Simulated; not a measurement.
**Nudged elastic band of C9H (part 1 of 3)**

- system: C9H (slab, 20 atoms in the cell)
- method: DFT PBE-D3(BJ), scalar-relativistic, plane waves, PAW, PAW set soft_1, no spin polarisation

It belongs to a series of runs on one base structure; here: band between the two ends.

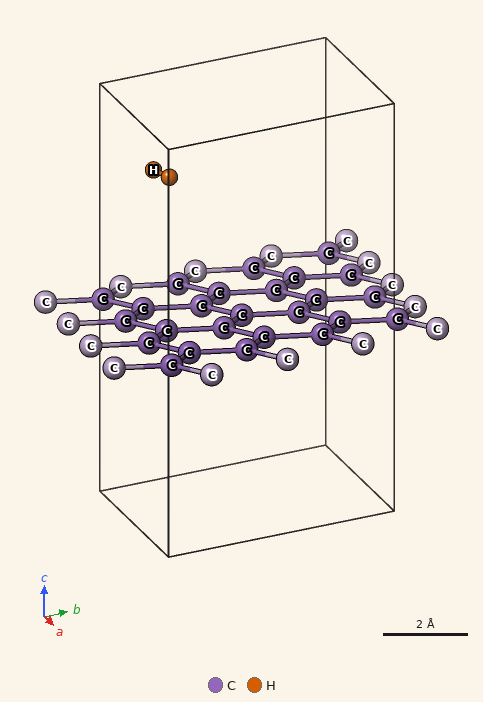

**Figure 1.** The starting structure (ball-and-stick view of the cell of the calculation, with the vacuum cut short, seen slightly off an axis; neighbours outside the cell are drawn fainter). Near neighbours in the crystal (not all of them lie inside the picture): C has 3 C at 1.41 to 1.44 Å; H has 1 H at 0.75 Å.

## The input
```yaml
crystal:
  lattice:
    - [7.398, 0.0, 0.0]
    - [-3.699, 6.406856, 0.0]
    - [0.0, 0.0, 12.0]
  atoms:
    - { symbol: C, position: [0.00270501, 0.01356516, 0.07023415] }
    - { symbol: C, position: [0.22292142, 0.12367102, 0.07025026] }
    - { symbol: C, position: [0.00045356, 0.34625112, 0.0702594] }
    - { symbol: C, position: [0.2252022, 0.45862701, 0.07025183] }
    - { symbol: C, position: [0.002083, 0.68186461, 0.07045229] }
    - { symbol: C, position: [0.22357649, 0.79260759, 0.07045232] }
    - { symbol: C, position: [0.33369785, 0.01288566, 0.07041651] }
    - { symbol: C, position: [0.55857433, 0.12531888, 0.07046135] }
    - { symbol: C, position: [0.3353425, 0.3485075, 0.07027538] }
    - { symbol: C, position: [0.55692149, 0.45930241, 0.07043656] }
    - { symbol: C, position: [0.33598596, 0.68017766, 0.07041932] }
    - { symbol: C, position: [0.5563002, 0.79034289, 0.07045617] }
    - { symbol: C, position: [0.66873452, 0.01518574, 0.07043151] }
    - { symbol: C, position: [0.89030264, 0.12596559, 0.07026537] }
    - { symbol: C, position: [0.66936293, 0.34687987, 0.07046626] }
    - { symbol: C, position: [0.88967641, 0.45702614, 0.07043078] }
    - { symbol: C, position: [0.66708026, 0.67958744, 0.07045372] }
    - { symbol: C, position: [0.89194681, 0.7920281, 0.07040362] }
    - { symbol: H, position: [0.05446329, 0.22093681, 0.32306136] }
    - { symbol: H, position: [0.16888134, 0.25666031, 0.32012125] }
basis:
  ecutwfc: 420.0
kpoints:
  mp_grid: { grid: [2, 2, 1] }
hamiltonian:
  xc: pbe
  dispersion: d3bj
  pseudopotentials: { kind: paw, paw: { folder: soft_1 } }
scf:
  occupations: { method: fermi_dirac, width: 0.02 }
  lower_state_search: "off"
neb:
  images: 5
  f_tol: 0.03
  initial_path: idpp
  max_iterations: 62
  final_atoms:
    - { symbol: C, position: [0.00206785, 0.01518574, 0.07043151] }
    - { symbol: C, position: [0.22363597, 0.12596559, 0.07026537] }
    - { symbol: C, position: [0.00269626, 0.34687987, 0.07046626] }
    - { symbol: C, position: [0.22300974, 0.45702614, 0.07043078] }
    - { symbol: C, position: [0.00041359, 0.67958744, 0.07045372] }
    - { symbol: C, position: [0.22528014, 0.7920281, 0.07040362] }
    - { symbol: C, position: [0.33603834, 0.01356516, 0.07023415] }
    - { symbol: C, position: [0.55625475, 0.12367102, 0.07025026] }
    - { symbol: C, position: [0.33378689, 0.34625112, 0.0702594] }
    - { symbol: C, position: [0.55853553, 0.45862701, 0.07025183] }
    - { symbol: C, position: [0.33541633, 0.68186461, 0.07045229] }
    - { symbol: C, position: [0.55690982, 0.79260759, 0.07045232] }
    - { symbol: C, position: [0.66703118, 0.01288566, 0.07041651] }
    - { symbol: C, position: [0.89190766, 0.12531888, 0.07046135] }
    - { symbol: C, position: [0.66867583, 0.3485075, 0.07027538] }
    - { symbol: C, position: [0.89025482, 0.45930241, 0.07043656] }
    - { symbol: C, position: [0.66931929, 0.68017766, 0.07041932] }
    - { symbol: C, position: [0.88963353, 0.79034289, 0.07045617] }
    - { symbol: H, position: [0.38779662, 0.22093681, 0.32306136] }
    - { symbol: H, position: [0.50221467, 0.25666031, 0.32012125] }
  order_check: true
```

Command:
```bash
dft run input.yaml --threads 1 --pin off --max-ram 3072MiB --backend cpu --events-out ev --progress --plain --runs-dir out
```

## Output
```
Warning: neb: disabling space-group detection — the band's intermediate images generally break the endpoint symmetry, so no spatial operation reduces the k-mesh or symmetrises the density, except that a semilocal band can use its path's symmetry ahead of convergence; time reversal is kept, so that k and −k are solved as one point where they differ and the mesh holds both, and exact exchange and, on two spinor components, a DFT+U term hold to it where the run has them: on two components no moment then forms, and a state that bears one, which a typed moment (crystal.atoms[].spin; refused beside efield: under a hybrid functional) reaches, can lie lower, under hf by electronvolts; crystal.symmetry.detect: false (a key that needs symmetry detection or time reversal refuses this as the deck is read) with time_reversal: false beside it drops time reversal too
Engine: dft, aarch64-unknown-linux-gnu
Pseudopotentials: kind: paw
Pseudopotential: C, paw, valence charge 4, recommended cutoff 420 eV (normal), [file]
Pseudopotential: H, paw, valence charge 1, recommended cutoff 420 eV (normal), [file]
Functional definition: PBE
  parameter kappa = 0.804
  parameter beta = 0.06672455060314922
  exchange = pbe_x(kappa = kappa, mu = beta*pi^2/3)
  correlation = pbe_c(beta = beta)
NEB image 0
Crystal: 20 atoms, lattice volume = 568.775 Å³
Basis set: ecut = 420 eV, 11177 PW (Γ), exchange–correlation on 100×100×162 points (8 copies of the dense FFT grid, shifted against one another)
Bands: 57, of which v1, the nominal top of the filled ones, is band 37 counted from 1 (36 counted from 0)
Symmetry: 1 space group operations
k-points: 4
Non-local potential: C, projectors of the file, l = 0: 2, l = 1: 2, l = 2: 1
Non-local potential: H, projectors of the file, l = 0: 2, l = 1: 1
PAW form: soft (Blöchl's): semilocal exchange-correlation on the pseudo side does not see the compensation charge
PAW one-centre angular grid: C, 110 points (default); XC on 64 Gauss nodes
PAW one-centre angular grid: H, 110 points (default); XC on 64 Gauss nodes
Initial wavefunctions: pseudopotential atomic-orbital guess
Functional: x = pbe(κ = 0.804, μ = 0.2195149727645171), c = pbe(β = 0.06672455060314922)
SCF iter   1: F=—  HF=-4560.992575 eV  |F-HF|=—  |Δ(HF+E_count)|=         —  Δρ=7.04e-2  dr2=2.55e1  ethr=3.10e-3  ⟨swp⟩=12.2  Hψ=1539  notcnv=0  defer=26
preconditioner: auto → Resta (q_TF=auto, 1.942 Å⁻¹)  ε∞=1.7  [insulator: Δε(μ)=0.275 eV  Ē_g=16.111 eV  σ=0.020 eV  W_gap=1.00  n_scr=66 (ndim 8)  ℏωp=13.4 eV  f_vac=0.602  D(μ)=0.10/eV (n_scr^D=0)  ε∞_Penn≈1.7  vacuum switching on, ρ_ref=1.9e-2 e/Å³]
SCF iter   2: F=—  HF=-4551.523977 eV  |F-HF|=—  |Δ(HF+E_count)|=    9.47e0  Δρ=2.95e-2  dr2=4.13e0  ethr=3.10e-3  ⟨swp⟩=4.2  Hψ=469  notcnv=0  defer=54
SCF iter   3: F=—  HF=-4549.915376 eV  |F-HF|=—  |Δ(HF+E_count)|=    1.61e0  Δρ=3.49e-3  dr2=2.41e-2  ethr=3.10e-3  ⟨swp⟩=2.5  Hψ=448  notcnv=0  defer=54
SCF iter   4: F=—  HF=-4549.922128 eV  |F-HF|=—  |Δ(HF+E_count)|=   6.75e-3  Δρ=4.86e-4  dr2=2.56e-3  ethr=3.25e-5  ⟨swp⟩=5.0  Hψ=477  notcnv=0  defer=54
SCF iter   5: F=—  HF=-4549.921816 eV  |F-HF|=—  |Δ(HF+E_count)|=   3.11e-4  Δρ=2.98e-4  dr2=1.05e-3  ethr=3.45e-6  ⟨swp⟩=2.5  Hψ=355  notcnv=0  defer=54
SCF iter   6: F=—  HF=-4549.921620 eV  |F-HF|=—  |Δ(HF+E_count)|=   1.97e-4  Δρ=8.11e-5  dr2=4.12e-5  ethr=1.41e-6  ⟨swp⟩=2.0  Hψ=275  notcnv=0  defer=54
SCF iter   7: F=—  HF=-4549.921607 eV  |F-HF|=—  |Δ(HF+E_count)|=   1.31e-5  Δρ=6.94e-5  dr2=4.18e-5  ethr=5.56e-8  ⟨swp⟩=2.8  Hψ=372  notcnv=0  defer=54
SCF iter   8: F=—  HF=-4549.921601 eV  |F-HF|=—  |Δ(HF+E_count)|=   5.44e-6  Δρ=1.03e-5  dr2=4.54e-7  ethr=5.56e-8  ⟨swp⟩=2.2  Hψ=272  notcnv=0  defer=54
SCF iter   9: F=-4549.921601 eV  HF=-4549.921601 eV  |F-HF|=4.79e-8  |Δ(HF+E_count)|=   4.62e-8  Δρ=2.95e-6  dr2=6.84e-8  ethr=1.35e-10  ⟨swp⟩=5.0  Hψ=794  notcnv=0
SCF 1 converged in 9 iterations: F = -4549.921601 eV  dr2 = 6.84e-8
  greatest PAW one-centre occupation: 0.673 electrons in one spin orbital (limit 2), on the C atom at site 0 (counted from 0), in its partial waves of l = 0
NSCF: frozen V_eff on 4 k-points
NEB image 6
SCF iter   1: F=—  HF=-4560.992647 eV  |F-HF|=—  |Δ(HF+E_count)|=         —  Δρ=7.04e-2  dr2=2.55e1  ethr=3.10e-3  ⟨swp⟩=12.5  Hψ=1566  notcnv=0  defer=25
preconditioner: auto → Resta (q_TF=auto, 1.942 Å⁻¹)  ε∞=1.7  [insulator: Δε(μ)=0.275 eV  Ē_g=16.112 eV  σ=0.020 eV  W_gap=1.00  n_scr=66 (ndim 8)  ℏωp=13.4 eV  f_vac=0.602  D(μ)=0.10/eV (n_scr^D=0)  ε∞_Penn≈1.7  vacuum switching on, ρ_ref=1.9e-2 e/Å³]
SCF iter   2: F=—  HF=-4551.524025 eV  |F-HF|=—  |Δ(HF+E_count)|=    9.47e0  Δρ=2.95e-2  dr2=4.13e0  ethr=3.10e-3  ⟨swp⟩=4.2  Hψ=469  notcnv=0  defer=54
SCF iter   3: F=—  HF=-4549.915445 eV  |F-HF|=—  |Δ(HF+E_count)|=    1.61e0  Δρ=3.49e-3  dr2=2.41e-2  ethr=3.10e-3  ⟨swp⟩=2.5  Hψ=448  notcnv=0  defer=54
SCF iter   4: F=—  HF=-4549.922160 eV  |F-HF|=—  |Δ(HF+E_count)|=   6.72e-3  Δρ=4.88e-4  dr2=2.64e-3  ethr=3.25e-5  ⟨swp⟩=4.8  Hψ=544  notcnv=0  defer=54
SCF iter   5: F=—  HF=-4549.921811 eV  |F-HF|=—  |Δ(HF+E_count)|=   3.49e-4  Δρ=2.90e-4  dr2=1.01e-3  ethr=3.56e-6  ⟨swp⟩=3.0  Hψ=341  notcnv=0  defer=54
SCF iter   6: F=—  HF=-4549.921621 eV  |F-HF|=—  |Δ(HF+E_count)|=   1.90e-4  Δρ=8.04e-5  dr2=4.03e-5  ethr=1.36e-6  ⟨swp⟩=2.0  Hψ=275  notcnv=0  defer=54
SCF iter   7: F=—  HF=-4549.921607 eV  |F-HF|=—  |Δ(HF+E_count)|=   1.42e-5  Δρ=7.21e-5  dr2=4.46e-5  ethr=5.45e-8  ⟨swp⟩=2.0  Hψ=382  notcnv=0  defer=54
SCF iter   8: F=—  HF=-4549.921601 eV  |F-HF|=—  |Δ(HF+E_count)|=   6.06e-6  Δρ=1.04e-5  dr2=4.83e-7  ethr=5.45e-8  ⟨swp⟩=2.0  Hψ=262  notcnv=0  defer=54
SCF iter   9: F=-4549.921601 eV  HF=-4549.921601 eV  |F-HF|=5.93e-8  |Δ(HF+E_count)|=   7.46e-8  Δρ=2.96e-6  dr2=7.92e-8  ethr=1.35e-10  ⟨swp⟩=5.0  Hψ=804  notcnv=0
SCF 2 converged in 9 iterations: F = -4549.921601 eV  dr2 = 7.92e-8
  greatest PAW one-centre occupation: 0.673 electrons in one spin orbital (limit 2), on the C atom at site 6 (counted from 0), in its partial waves of l = 0
NSCF: frozen V_eff on 4 k-points
NEB end point (image 0): max|allowed force component| = 1.581e-2 eV/Å (the criterion of neb.relax_end_points is 1.000e-2)
NEB end point (image 6): max|allowed force component| = 1.581e-2 eV/Å (the criterion of neb.relax_end_points is 1.000e-2)
NEB image 1
SCF iter   1: F=—  HF=-4560.997064 eV  |F-HF|=—  |Δ(HF+E_count)|=         —  Δρ=7.05e-2  dr2=2.56e1  ethr=3.10e-3  ⟨swp⟩=12.5  Hψ=1545  notcnv=0  defer=26
preconditioner: auto → Resta (q_TF=auto, 1.942 Å⁻¹)  ε∞=1.7  [insulator: Δε(μ)=0.208 eV  Ē_g=16.112 eV  σ=0.020 eV  W_gap=0.99  n_scr=66 (ndim 8)  ℏωp=13.4 eV  f_vac=0.602  D(μ)=0.52/eV (n_scr^D=0)  ε∞_Penn≈1.7  vacuum switching on, ρ_ref=1.9e-2 e/Å³]
SCF iter   2: F=—  HF=-4551.519143 eV  |F-HF|=—  |Δ(HF+E_count)|=    9.48e0  Δρ=2.96e-2  dr2=4.14e0  ethr=3.10e-3  ⟨swp⟩=5.0  Hψ=472  notcnv=0  defer=54
preconditioner: auto → LDOS  [insulator: Δε(μ)=0.171 eV  Ē_g=15.320 eV  σ=0.020 eV  W_gap=0.97  n_scr=66 (ndim 8)  ℏωp=13.4 eV  f_vac=0.624  D(μ)=1.32/eV (n_scr^D=2)  ε∞_Penn≈1.8  β→1.0]
SCF iter   3: F=—  HF=-4549.915671 eV  |F-HF|=—  |Δ(HF+E_count)|=    1.60e0  Δρ=1.27e-3  dr2=8.58e-3  ethr=3.10e-3  ⟨swp⟩=2.5  Hψ=448  notcnv=0  defer=54
SCF iter   4: F=—  HF=-4549.911905 eV  |F-HF|=—  |Δ(HF+E_count)|=   3.77e-3  Δρ=4.74e-4  dr2=1.86e-3  ethr=1.16e-5  ⟨swp⟩=4.8  Hψ=564  notcnv=0  defer=54
[...]
  greatest PAW one-centre occupation: 0.673 electrons in one spin orbital (limit 2), on the C atom at site 1 (counted from 0), in its partial waves of l = 0
NEB image 2
preconditioner: auto → LDOS  [insulator: Δε(μ)=0.154 eV  Ē_g=16.121 eV  σ=0.020 eV  W_gap=0.96  n_scr=66 (ndim 8)  ℏωp=13.4 eV  f_vac=0.601  D(μ)=1.84/eV (n_scr^D=2)  ε∞_Penn≈1.7  β→1.0]
NEB image 3
preconditioner: auto → LDOS  [insulator: Δε(μ)=0.138 eV  Ē_g=16.132 eV  σ=0.020 eV  W_gap=0.94  n_scr=66 (ndim 8)  ℏωp=13.4 eV  f_vac=0.601  D(μ)=2.85/eV (n_scr^D=2)  ε∞_Penn≈1.7  β→1.0]
  greatest PAW one-centre occupation: 0.673 electrons in one spin orbital (limit 2), on the C atom at site 8 (counted from 0), in its partial waves of l = 0
NEB image 4
preconditioner: auto → LDOS  [insulator: Δε(μ)=0.161 eV  Ē_g=16.128 eV  σ=0.020 eV  W_gap=0.96  n_scr=66 (ndim 8)  ℏωp=13.4 eV  f_vac=0.601  D(μ)=1.63/eV (n_scr^D=2)  ε∞_Penn≈1.7  β→1.0]
NEB image 5
preconditioner: auto → Resta (q_TF=auto, 1.942 Å⁻¹)  ε∞=1.7  [insulator: Δε(μ)=0.211 eV  Ē_g=16.131 eV  σ=0.020 eV  W_gap=0.99  n_scr=66 (ndim 8)  ℏωp=13.4 eV  f_vac=0.602  D(μ)=0.48/eV (n_scr^D=0)  ε∞_Penn≈1.7  vacuum switching on, ρ_ref=1.9e-2 e/Å³]
preconditioner: auto → LDOS  [insulator: Δε(μ)=0.175 eV  Ē_g=15.359 eV  σ=0.020 eV  W_gap=0.97  n_scr=66 (ndim 8)  ℏωp=13.4 eV  f_vac=0.624  D(μ)=1.21/eV (n_scr^D=2)  ε∞_Penn≈1.8  β→1.0]
NEB iter   1: max|band force component| = 4.225e-1 eV/Å  barrier→ = 0.0304 eV  barrier← = 0.0304 eV  CI = image 3  Δτ_max = 0.0422 Å  (63 SCF iters)
NEB image 1
Initial density: handed on by an earlier stage of this run
Initial wavefunctions: those handed on with the density
preconditioner: auto → LDOS  [insulator: Δε(μ)=0.187 eV  Ē_g=14.161 eV  σ=0.020 eV  W_gap=0.98  n_scr=66 (ndim 8)  ℏωp=13.4 eV  f_vac=0.649  D(μ)=0.90/eV (n_scr^D=2)  ε∞_Penn≈1.9  β→1.0]
NEB image 2
preconditioner: auto → LDOS  [insulator: Δε(μ)=0.160 eV  Ē_g=14.157 eV  σ=0.020 eV  W_gap=0.96  n_scr=66 (ndim 8)  ℏωp=13.4 eV  f_vac=0.649  D(μ)=1.73/eV (n_scr^D=2)  ε∞_Penn≈1.9  β→1.0]
NEB image 3
preconditioner: auto → LDOS  [insulator: Δε(μ)=0.148 eV  Ē_g=14.155 eV  σ=0.020 eV  W_gap=0.95  n_scr=66 (ndim 8)  ℏωp=13.4 eV  f_vac=0.649  D(μ)=2.26/eV (n_scr^D=2)  ε∞_Penn≈1.9  β→1.0]
NEB image 4
preconditioner: auto → LDOS  [insulator: Δε(μ)=0.164 eV  Ē_g=14.157 eV  σ=0.020 eV  W_gap=0.97  n_scr=66 (ndim 8)  ℏωp=13.4 eV  f_vac=0.649  D(μ)=1.56/eV (n_scr^D=2)  ε∞_Penn≈1.9  β→1.0]
NEB image 5
preconditioner: auto → Resta (q_TF=auto, 1.942 Å⁻¹)  ε∞=1.9  [insulator: Δε(μ)=0.190 eV  Ē_g=14.160 eV  σ=0.020 eV  W_gap=0.98  n_scr=66 (ndim 8)  ℏωp=13.4 eV  f_vac=0.649  D(μ)=0.85/eV (n_scr^D=0)  ε∞_Penn≈1.9  vacuum switching on, ρ_ref=1.5e-2 e/Å³]
preconditioner: auto → LDOS  [insulator: Δε(μ)=0.187 eV  Ē_g=14.157 eV  σ=0.020 eV  W_gap=0.98  n_scr=66 (ndim 8)  ℏωp=13.4 eV  f_vac=0.649  D(μ)=0.90/eV (n_scr^D=2)  ε∞_Penn≈1.9  β→1.0]
NEB iter   2: max|band force component| = 2.181e-1 eV/Å  barrier→ = 0.0132 eV  barrier← = 0.0132 eV  CI = image 3  Δτ_max = 0.0809 Å  (31 SCF iters)
NEB image 1
preconditioner: auto → Resta (q_TF=auto, 1.942 Å⁻¹)  ε∞=1.9  [insulator: Δε(μ)=0.219 eV  Ē_g=14.151 eV  σ=0.020 eV  W_gap=0.99  n_scr=66 (ndim 8)  ℏωp=13.4 eV  f_vac=0.649  D(μ)=0.41/eV (n_scr^D=0)  ε∞_Penn≈1.9  vacuum switching on, ρ_ref=1.5e-2 e/Å³]
NEB image 2
preconditioner: auto → Resta (q_TF=auto, 1.942 Å⁻¹)  ε∞=1.9  [insulator: Δε(μ)=0.229 eV  Ē_g=14.140 eV  σ=0.020 eV  W_gap=0.99  n_scr=66 (ndim 8)  ℏωp=13.4 eV  f_vac=0.649  D(μ)=0.31/eV (n_scr^D=0)  ε∞_Penn≈1.9  vacuum switching on, ρ_ref=1.5e-2 e/Å³]
NEB image 3
preconditioner: auto → Resta (q_TF=auto, 1.942 Å⁻¹)  ε∞=1.9  [insulator: Δε(μ)=0.239 eV  Ē_g=14.134 eV  σ=0.020 eV  W_gap=0.99  n_scr=66 (ndim 8)  ℏωp=13.4 eV  f_vac=0.649  D(μ)=0.24/eV (n_scr^D=0)  ε∞_Penn≈1.9  vacuum switching on, ρ_ref=1.4e-2 e/Å³]
NEB image 4
preconditioner: auto → Resta (q_TF=auto, 1.942 Å⁻¹)  ε∞=1.9  [insulator: Δε(μ)=0.229 eV  Ē_g=14.140 eV  σ=0.020 eV  W_gap=0.99  n_scr=66 (ndim 8)  ℏωp=13.4 eV  f_vac=0.649  D(μ)=0.32/eV (n_scr^D=0)  ε∞_Penn≈1.9  vacuum switching on, ρ_ref=1.5e-2 e/Å³]
NEB image 5
preconditioner: auto → Resta (q_TF=auto, 1.942 Å⁻¹)  ε∞=1.9  [insulator: Δε(μ)=0.220 eV  Ē_g=14.150 eV  σ=0.020 eV  W_gap=0.99  n_scr=66 (ndim 8)  ℏωp=13.4 eV  f_vac=0.649  D(μ)=0.40/eV (n_scr^D=0)  ε∞_Penn≈1.9  vacuum switching on, ρ_ref=1.5e-2 e/Å³]
NEB iter   3: max|band force component| = 3.864e-2 eV/Å  barrier→ = 0.0078 eV  barrier← = 0.0078 eV  CI = image 3  Δτ_max = 0.0249 Å  (36 SCF iters)
NEB image 1
preconditioner: auto → Resta (q_TF=auto, 1.942 Å⁻¹)  ε∞=1.9  [insulator: Δε(μ)=0.214 eV  Ē_g=14.153 eV  σ=0.020 eV  W_gap=0.99  n_scr=66 (ndim 8)  ℏωp=13.4 eV  f_vac=0.649  D(μ)=0.46/eV (n_scr^D=0)  ε∞_Penn≈1.9  vacuum switching on, ρ_ref=1.5e-2 e/Å³]
NEB image 2
preconditioner: auto → Resta (q_TF=auto, 1.942 Å⁻¹)  ε∞=1.9  [insulator: Δε(μ)=0.213 eV  Ē_g=14.149 eV  σ=0.020 eV  W_gap=0.99  n_scr=66 (ndim 8)  ℏωp=13.4 eV  f_vac=0.649  D(μ)=0.48/eV (n_scr^D=0)  ε∞_Penn≈1.9  vacuum switching on, ρ_ref=1.5e-2 e/Å³]
NEB image 3
preconditioner: auto → Resta (q_TF=auto, 1.942 Å⁻¹)  ε∞=1.9  [insulator: Δε(μ)=0.211 eV  Ē_g=14.150 eV  σ=0.020 eV  W_gap=0.99  n_scr=66 (ndim 8)  ℏωp=13.4 eV  f_vac=0.649  D(μ)=0.49/eV (n_scr^D=0)  ε∞_Penn≈1.9  vacuum switching on, ρ_ref=1.5e-2 e/Å³]
NEB image 4
preconditioner: auto → Resta (q_TF=auto, 1.942 Å⁻¹)  ε∞=1.9  [insulator: Δε(μ)=0.215 eV  Ē_g=14.148 eV  σ=0.020 eV  W_gap=0.99  n_scr=66 (ndim 8)  ℏωp=13.4 eV  f_vac=0.649  D(μ)=0.45/eV (n_scr^D=0)  ε∞_Penn≈1.9  vacuum switching on, ρ_ref=1.5e-2 e/Å³]
NEB image 5
preconditioner: auto → Resta (q_TF=auto, 1.942 Å⁻¹)  ε∞=1.9  [insulator: Δε(μ)=0.216 eV  Ē_g=14.153 eV  σ=0.020 eV  W_gap=0.99  n_scr=66 (ndim 8)  ℏωp=13.4 eV  f_vac=0.649  D(μ)=0.45/eV (n_scr^D=0)  ε∞_Penn≈1.9  vacuum switching on, ρ_ref=1.5e-2 e/Å³]
NEB image 1
NSCF: frozen V_eff on 4 k-points
NEB image 2
NSCF: frozen V_eff on 4 k-points
NEB image 4
NSCF: frozen V_eff on 4 k-points
NEB image 5
NSCF: frozen V_eff on 4 k-points
```

Run time: the PBE-D3(BJ) path search behind this (20 atoms in its input) took 8.6 min on one thread of Arm Neoverse V1, with a peak memory of 0.94 GiB. The host was shared, so the time is rough. The program was a development build.
